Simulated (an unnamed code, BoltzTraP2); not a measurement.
# Sr2TeSe (invented, alpha-NaFeO2 type): deformation potentials from strained cells

What does a small strain do to the gap and valleys of Sr2TeSe (invented, alpha-NaFeO2 type)? The cell was relaxed beforehand at this level; its volume lies 2.0 % under that of the starting entry.

Calculated with the unnamed code; DFT PBE, scalar-relativistic, plane waves, PAW.

## (1) The structure

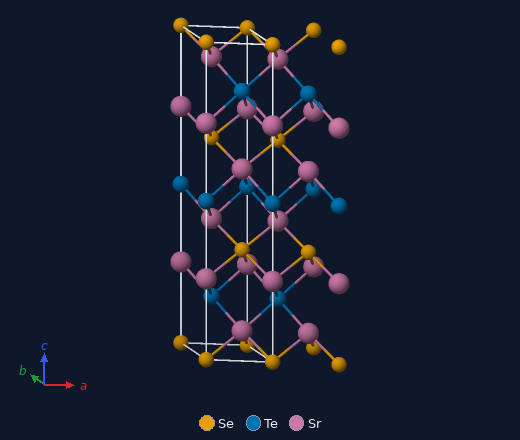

The starting structure, seen slightly off an axis (selenium orange, tellurium blue, strontium pink). 2×1×1 cells are drawn. This picture shows the conventional cell, with its axes. Bonds to atoms that aren't drawn are left out. Some periodic images of atoms are drawn too.

Structure file:

```cif
data_structure
_symmetry_space_group_name_H-M 'R-3m:H'
_symmetry_Int_Tables_number 166
_cell_length_a 4.5941
_cell_length_b 4.5941
_cell_length_c 22.6053
_cell_angle_alpha 90.000
_cell_angle_beta 90.000
_cell_angle_gamma 120.000
_cell_volume 413.18
loop_
_atom_site_label
_atom_site_type_symbol
_atom_site_symmetry_multiplicity
_atom_site_Wyckoff_symbol
_atom_site_fract_x
_atom_site_fract_y
_atom_site_fract_z
_atom_site_occupancy
Se1 Se 3 a 0.00000 0.00000 0.00000 1
Te1 Te 3 b 0.66667 0.33333 0.83333 1
Sr1 Sr 6 c 0.33333 0.66667 0.92167 1
```

## (2) Tighter thresholds

The runs that follow take small differences, which need a base closer to rest than an ordinary relaxation gives.

Contents of input.yaml:

```yaml
crystal:
  lattice:
    - [2.2970300085, 1.3261908938, 7.5351103158]
    - [-2.2970300085, 1.3261908938, 7.5351103158]
    - [0.0, -2.6523817875, 7.5351103158]
  atoms:
    - { symbol: Se, position: [1.0, 0.0, 0.0] }
    - { symbol: Te, position: [0.5, 0.5, 0.5] }
    - { symbol: Sr, position: [0.2550048607, 0.2550048607, 0.2550048607] }
    - { symbol: Sr, position: [0.7449951393, 0.7449951393, 0.7449951393] }
kpoints:
  mp_grid: { grid: [9, 9, 9] }
hamiltonian:
  xc: pbe
scf:
  occupations: { method: fixed }
output:
  forces: true
  stress: true
  eigenvalues: true
relax:
  adjacent_minimum: "off"
  f_tol: 0.001
  max_steps: 60
  cell: { stress_tol: 0.01 }
```

Command:

```bash
$ dft run input.yaml --threads 2 --pin off --max-ram 5120MiB --backend cpu --events-out ev --progress --plain --runs-dir out
```

Numbers of over 12 decimals in the logs are rounded to 6 here.

The program printed:

```text
[...]
cell:  # Å, volume = 137.7253 Å³
    - [2.297030, 1.326191, 7.535110]
    - [-2.297030, 1.326191, 7.535110]
    - [0.0, -2.652382, 7.535110]
  atoms:
    - { symbol: Se, position: [1.000000, 0.0, -5.551115123125783e-17] }
    - { symbol: Te, position: [0.5, 0.5, 0.5] }
    - { symbol: Sr, position: [0.255005, 0.255005, 0.2550048607] }
    - { symbol: Sr, position: [0.7449951393, 0.7449951393, 0.744995] }
[key lines of the parts left out:]
SCF converged after 6 iterations
Free energy (F): -19545.063191 eV
Fermi energy:    6.611460 eV
P = ⅓ Tr σ = -0.0030 GPa (-0.030 kbar)
```

Wall time 6.9 s (2 threads of AMD EPYC 9R45, shared host); peak memory 0.66 GiB.

Little changed from the start: no atom moved by 0.005 Å and no cell edge by 0.1 %.

This step gave:

- free energy: -19545.0632 eV
- pressure: -0.002988 GPa
- energy per atom: -4886.2658 eV
- volume per atom: 34.43 Å³
- VBM k: 0, 0, 0
- CBM k: 0.1111, -0.4444, -0.4444
- gap on the ground-state mesh: 1.858 eV
- direct gap on the ground-state mesh: 2.473 eV

## (3) Effective masses

The curvature is taken from levels at small steps around each extremum, in 13 directions and at two step lengths.

input.yaml, the sections that differ from step 2:

```yaml
scf:
  occupations: { method: gaussian, width: 0.01 }
  n_extra_bands: 10
output:
  eigenvalues: true
  eigenstates:
    kpoints:
      - [0.0, -0.5, -0.5]
      - [0.002924669, -0.502924669, -0.5]
      - [0.001688559, -0.498311441, -0.503377117]
      - [0.009594, -0.490406, -0.490406]
      - [0.003262045, -0.500874062, -0.502387983]
      - [0.000874062, -0.503262045, -0.497612017]
      - [0.008852036, -0.495284071, -0.493216017]
      - [-0.004715929, -0.508852036, -0.506783983]
      [... 151 more points cut here ...]
checkpoint:
  read: start.run
  write: ck
  compress: false
  write_wavefunctions: false
  write_every: 100000
# crystal, kpoints, hamiltonian: as in step 2
# relax: removed
```

The program printed:

```text
Warning: checkpoint.read: basis.xc_grid differs: saved 2, current 1 (points along each axis for each point of the dense box; where the key is left out runs that use forces, runs that use the stress, dielectric runs by a finite field, finite-displacement phonons, runs of phonons.displacement_patterns under a GGA or a meta-GGA, phonons by method: dfpt, dielectric runs by the response, runs on support functions, runs on [...]
[...]
--- Band table (eV; the first three rows and the last of 85) ---
  k-point 0: bands = [... 22 lower, 5.2583, 6.4092, 6.6115, 6.6115, 9.1121, 10.0857, 10.0916, 10.0916, ... 6 higher]
  k-point 1: bands = [... 22 lower, 5.2635, 6.0833, 6.2990, 6.4991, 9.4972, 9.9599, 10.3528, 10.3711, ... 6 higher]
  k-point 2: bands = [... 22 lower, 5.2717, 5.3781, 5.9896, 6.2632, 9.6846, 10.1011, 10.7667, 10.9583, ... 6 higher]
  k-point 84: bands = [... 22 lower, 5.3985, 5.5553, 6.1024, 6.2470, 9.7393, 10.0692, 10.7268, 10.7415, ... 6 higher]
[key lines of the parts left out:]
SCF converged after 3 iterations
Free energy (F): -19545.063204 eV
Fermi energy:    7.540639 eV
```

Wall time 6.8 s (2 threads); peak memory 0.7 GiB; 13 s of CPU time.

This step gave:

- gap: 1.825 eV
- least direct gap at the extrema: 2.450 eV

Principal masses from central differences at 0.008 and 0.03 1/Å; none where several bands meet, where no mass tensor could be fitted or where the gap at the point is too small for a parabola. Band extrema:

```
      band  point  k1    k2    k3  valleys in the zone  degeneracy  E - E_VBM (eV)  direct gap there (eV)  m1 (m_e)  m2 (m_e)  m3 (m_e)  DOS mass of one valley (m_e)  conductivity mass (m_e)  non-parabolicity (1/eV)
conduction      F   0  -0.5  -0.5                    3           1           1.825                   2.45     0.273     0.283       1.3                         0.465                    0.376                        -
conduction      Γ   0     0     0                    1           1           2.501                  2.501     0.193      0.22      0.22                         0.211                     0.21                        -
   valence      Γ   0     0     0                    1           2               0                  2.501         -         -         -                             -                        -                        -
```

The refined gap is 1.825 eV, 34 meV under the value on the ground-state mesh, which misses an extremum. Spin–orbit coupling is left out, and with these heavy atoms it can move the edges and change the masses.

## (4) Strained cell: uniform, +0.5 %

Uniform scaling of the cell gives the volume potentials and the stiffness against it.

The cell differs from the one that the last finished run ended in (a 7.988 → 8.028 Å, b 7.988 → 8.028 Å, c 7.988 → 8.028 Å).

Contents of input.yaml:

```yaml
crystal:
  lattice:
    - [2.3085151586, 1.3328218482, 7.5727858674]
    - [-2.3085151586, 1.3328218482, 7.5727858674]
    - [0.0, -2.6656436964, 7.5727858674]
  atoms:
    - { symbol: Se, position: [1.0, 0.0, 0.0] }
    - { symbol: Te, position: [0.5, 0.5, 0.5] }
    - { symbol: Sr, position: [0.2550048607, 0.2550048607, 0.2550048607] }
    - { symbol: Sr, position: [0.7449951393, 0.7449951393, 0.7449951393] }
kpoints:
  mp_grid: { grid: [6, 6, 6] }
hamiltonian:
  xc: pbe
scf:
  occupations: { method: gaussian, width: 0.01 }
  n_extra_bands: 8
output:
  forces: true
  stress: true
  eigenvalues: true
  eigenstates:
    kpoints:
      - [0.0, 0.5, 0.5]
      - [0.5, 0.0, 0.5]
      - [0.5, 0.5, 0.0]
      - [0.0, 0.0, 0.0]
      - [0.0, 0.0, 0.0]
  write_potential: true
  volumetric_format: npy
relax:
  adjacent_minimum: "off"
  f_tol: 0.002
  max_steps: 30
```

The program printed:

```text
[...]
--- Relaxed structure (3 steps of the walk, 2 accepted, 0 SCFs on fresh bases) ---
  F+E_penalty+E_count = -19545.05897381 eV   max|allowed force component| = 2.317e-5 eV/Å
  atoms:
    - { symbol: Se, position: [1.0, 5.551115123125783e-17, 0.0] }
    - { symbol: Te, position: [0.5, 0.5, 0.5] }
    - { symbol: Sr, position: [0.254958, 0.254958, 0.254958] }
    - { symbol: Sr, position: [0.745042, 0.745042, 0.745042] }
[key lines of the parts left out:]
SCF converged after 5 iterations
Free energy (F): -19545.058974 eV
Fermi energy:    7.380983 eV
P = ⅓ Tr σ = -0.5262 GPa (-5.262 kbar)
```

It took 4.3 s on 2 threads; peak memory 0.55 GiB.

Hardly anything moved in the relaxation; the energy changed by under 0.2 meV an atom.

From the run's Fermi level; bands 1 to 26 are filled. Levels at the listed points:

```
 k1   k2   k3  band 24 (eV)  band 25 (eV)  band 26 (eV)  band 27 (eV)  band 28 (eV)  band 29 (eV)
  0  0.5  0.5        -2.145        -1.734        -1.544          0.93         2.997         3.392
0.5    0  0.5        -2.145        -1.734        -1.544          0.93         2.997         3.392
0.5  0.5    0        -2.145        -1.734        -1.544          0.93         2.997         3.392
  0    0    0        -1.128         -0.93         -0.93         1.515         2.552          2.56
  0    0    0        -1.128         -0.93         -0.93         1.515         2.552          2.56
```

The pressure is -0.53 GPa.

## (5) Strained cell: uniform, -0.5 %

The opposite sign, so that central differences cancel the even orders.

The cell differs from the one that the last finished run ended in (a 8.028 → 7.948 Å, b 8.028 → 7.948 Å, c 8.028 → 7.948 Å).

Changes to input.yaml since step 4:

```diff
@@ -2,5 +2,5 @@
   lattice:
-    - [2.3085151586, 1.3328218482, 7.5727858674]
-    - [-2.3085151586, 1.3328218482, 7.5727858674]
-    - [0.0, -2.6656436964, 7.5727858674]
+    - [2.2855448585, 1.3195599393, 7.4974347642]
+    - [-2.2855448585, 1.3195599393, 7.4974347642]
+    - [0.0, -2.6391198786, 7.4974347642]
   atoms:
```

The program printed:

```text
[...]
Crystal: 4 atoms, lattice volume = 135.670 Å³
Basis set: ecut = 420 eV, 2701 PW (Γ), FFT grids on a1−a2, a2, −a2+a3, exchange–correlation on 64×108×64 points (8 copies of the dense FFT grid, shifted against one another)
Bands: 34, of which v1, the nominal top of the filled ones, is band 26 counted from 1 (25 counted from 0)
Symmetry: 12 space group operations
[...]
--- Relaxed structure (3 steps of the walk, 2 accepted, 0 SCFs on fresh bases) ---
  F+E_penalty+E_count = -19545.05885047 eV   max|allowed force component| = 3.815e-5 eV/Å
  atoms:
    - { symbol: Se, position: [1.0, 0.0, 5.551115123125783e-17] }
    - { symbol: Te, position: [0.500000, 0.500000, 0.5] }
    - { symbol: Sr, position: [0.255049, 0.255049, 0.255049] }
    - { symbol: Sr, position: [0.744951, 0.744951, 0.744951] }
[key lines of the parts left out:]
SCF converged after 5 iterations
Free energy (F): -19545.058850 eV
Fermi energy:    7.670131 eV
P = ⅓ Tr σ = 0.5642 GPa (5.642 kbar)
```

The job ended after 4.2 s (2 threads; peak memory 0.55 GiB; 8.1 s of CPU time).

Hardly anything moved in the relaxation; the energy changed by under 0.2 meV an atom.

From the run's Fermi level; bands 1 to 26 are filled. Levels at the listed points:

```csv
k1,k2,k3,band 24 (eV),band 25 (eV),band 26 (eV),band 27 (eV),band 28 (eV),band 29 (eV)
0,0.5,0.5,-2.173,-1.72,-1.529,0.8937,3.086,3.53
0.5,0,0.5,-2.173,-1.72,-1.529,0.8937,3.086,3.53
0.5,0.5,0,-2.173,-1.72,-1.529,0.8937,3.086,3.53
0,0,0,-1.1,-0.8937,-0.8937,1.663,2.571,2.574
0,0,0,-1.1,-0.8937,-0.8937,1.663,2.571,2.574
```

The pressure is 0.56 GPa.

## (6) Strained cell: along x, +0.5 %

A stretch along x gives the potentials and stresses for that axis.

The cell differs from the one that the last finished run ended in (a 7.948 → 7.992 Å, b 7.948 → 7.992 Å, c 7.948 → 7.988 Å).

Changes to input.yaml since step 5:

```diff
@@ -2,5 +2,5 @@
   lattice:
-    - [2.2855448585, 1.3195599393, 7.4974347642]
-    - [-2.2855448585, 1.3195599393, 7.4974347642]
-    - [0.0, -2.6391198786, 7.4974347642]
+    - [2.3085151586, 1.3261908938, 7.5351103158]
+    - [-2.3085151586, 1.3261908938, 7.5351103158]
+    - [0.0, -2.6523817875, 7.5351103158]
   atoms:
```

The program printed:

```text
[...]
Crystal: 4 atoms, lattice volume = 138.414 Å³
Basis set: ecut = 420 eV, 2725 PW (Γ), FFT grids on a1−a2, a2, −a2+a3, exchange–correlation on 64×108×64 points (8 copies of the dense FFT grid, shifted against one another)
Bands: 34, of which v1, the nominal top of the filled ones, is band 26 counted from 1 (25 counted from 0)
Symmetry: 4 space group operations
[...]
--- Relaxed structure (3 steps of the walk, 3 accepted, 0 SCFs on fresh bases) ---
  F+E_penalty+E_count = -19545.06174340 eV   max|allowed force component| = 2.778e-4 eV/Å
  atoms:
    - { symbol: Se, position: [1.0, 5.551115123125783e-17, -5.551115123125783e-17] }
    - { symbol: Te, position: [0.500000, 0.500000, 0.500000] }
    - { symbol: Sr, position: [0.254795, 0.254795, 0.255392] }
    - { symbol: Sr, position: [0.745205, 0.745205, 0.744608] }
[key lines of the parts left out:]
SCF converged after 4 iterations
Free energy (F): -19545.061743 eV
Fermi energy:    7.477740 eV
P = ⅓ Tr σ = -0.1783 GPa (-1.783 kbar)
```

Wall time 7.6 s (2 threads); peak memory 0.64 GiB; 15 s of CPU time.

Hardly anything moved in the relaxation; the energy changed by under 0.2 meV an atom.

From the run's Fermi level; bands 1 to 26 are filled. Levels at the listed points:

```
 k1   k2   k3  band 24 (eV)  band 25 (eV)  band 26 (eV)  band 27 (eV)  band 28 (eV)  band 29 (eV)
  0  0.5  0.5        -2.145        -1.729        -1.538        0.9172          3.03         3.438
0.5    0  0.5        -2.145        -1.729        -1.538        0.9172          3.03         3.438
0.5  0.5    0        -2.155        -1.722        -1.564        0.9156         3.022         3.431
  0    0    0        -1.113       -0.9345       -0.9156         1.563         2.539         2.566
  0    0    0        -1.113       -0.9345       -0.9156         1.563         2.539         2.566
```

## (7) Strained cell: along x, -0.5 %

The opposite sign, so that central differences cancel the even orders.

The cell differs from the one that the last finished run ended in (γ 33.6 → 33.3°; other edges change by under 0.2 %).

Changes to input.yaml since step 6:

```diff
@@ -2,4 +2,4 @@
   lattice:
-    - [2.3085151586, 1.3261908938, 7.5351103158]
-    - [-2.3085151586, 1.3261908938, 7.5351103158]
+    - [2.2855448585, 1.3261908938, 7.5351103158]
+    - [-2.2855448585, 1.3261908938, 7.5351103158]
     - [0.0, -2.6523817875, 7.5351103158]
```

The program printed:

```text
[...]
Crystal: 4 atoms, lattice volume = 137.037 Å³
Basis set: ecut = 420 eV, 2713 PW (Γ), FFT grids on a1−a2, a2, −a2+a3, exchange–correlation on 64×108×64 points (8 copies of the dense FFT grid, shifted against one another)
Bands: 34, of which v1, the nominal top of the filled ones, is band 26 counted from 1 (25 counted from 0)
Symmetry: 4 space group operations
[...]
--- Relaxed structure (3 steps of the walk, 3 accepted, 0 SCFs on fresh bases) ---
  F+E_penalty+E_count = -19545.06170419 eV   max|allowed force component| = 8.443e-4 eV/Å
  atoms:
    - { symbol: Se, position: [1.0, 5.551115123125783e-17, 5.551115123125783e-17] }
    - { symbol: Te, position: [0.5, 0.5, 0.500000] }
    - { symbol: Sr, position: [0.255210, 0.255210, 0.254608] }
    - { symbol: Sr, position: [0.744790, 0.744790, 0.745392] }
[key lines of the parts left out:]
SCF converged after 4 iterations
Free energy (F): -19545.061704 eV
Fermi energy:    7.579954 eV
P = ⅓ Tr σ = 0.1846 GPa (1.846 kbar)
```

Wall time 7.8 s (2 threads); peak memory 0.64 GiB; 15 s of CPU time.

No atom moved by 0.005 Å in the relaxation.

From the run's Fermi level; bands 1 to 26 are filled. Levels at the listed points:

```
 k1   k2   k3  band 24 (eV)  band 25 (eV)  band 26 (eV)  band 27 (eV)  band 28 (eV)  band 29 (eV)
  0  0.5  0.5        -2.182        -1.735        -1.545        0.8983         3.044         3.473
0.5    0  0.5        -2.182        -1.735        -1.545        0.8983         3.044         3.473
0.5  0.5    0        -2.172        -1.742        -1.518        0.8997         3.052         3.481
  0    0    0        -1.125       -0.9178       -0.8983         1.604         2.546         2.553
  0    0    0        -1.125       -0.9178       -0.8983         1.604         2.546         2.553
```

## (8) Strained cell: along z, +0.5 %

A stretch along z gives the potentials and stresses for that axis.

The cell differs from the one that the last finished run ended in (a 7.985 → 8.024 Å, b 7.985 → 8.024 Å, c 7.988 → 8.024 Å).

Changes to input.yaml since step 7:

```diff
@@ -2,5 +2,5 @@
   lattice:
-    - [2.2855448585, 1.3261908938, 7.5351103158]
-    - [-2.2855448585, 1.3261908938, 7.5351103158]
-    - [0.0, -2.6523817875, 7.5351103158]
+    - [2.2970300085, 1.3261908938, 7.5727858674]
+    - [-2.2970300085, 1.3261908938, 7.5727858674]
+    - [0.0, -2.6523817875, 7.5727858674]
   atoms:
```

The program printed:

```text
[...]
Crystal: 4 atoms, lattice volume = 138.414 Å³
Basis set: ecut = 420 eV, 2719 PW (Γ), FFT grids on a1−a2, a2, −a2+a3, exchange–correlation on 64×108×64 points (8 copies of the dense FFT grid, shifted against one another)
Bands: 34, of which v1, the nominal top of the filled ones, is band 26 counted from 1 (25 counted from 0)
Symmetry: 12 space group operations
[...]
--- Relaxed structure (3 steps of the walk, 2 accepted, 0 SCFs on fresh bases) ---
  F+E_penalty+E_count = -19545.06176168 eV   max|allowed force component| = 1.390e-5 eV/Å
  atoms:
    - { symbol: Se, position: [1.000000, -5.551115123125783e-17, -1.1102230246251565e-16] }
    - { symbol: Te, position: [0.500000, 0.500000, 0.500000] }
    - { symbol: Sr, position: [0.254981, 0.254981, 0.254981] }
    - { symbol: Sr, position: [0.745019, 0.745019, 0.745019] }
[key lines of the parts left out:]
SCF converged after 4 iterations
Free energy (F): -19545.061762 eV
Fermi energy:    7.481805 eV
P = ⅓ Tr σ = -0.1798 GPa (-1.798 kbar)
```

It took 3.9 s on 2 threads; peak memory 0.55 GiB.

(Part 1 of 2 ends here.)

[Launcher and loader lines and one remark on files are left out of these logs.]

[Logs are printed without paths, hosts, clocks, repeated set-up lines and the standing remarks that a program may print on its own settings, such as how far it seeks lower states.]

[Hosts, paths, dates, database ids (printed as entryN), source tags and the programs' standing remarks are cut or masked in the printed files.]
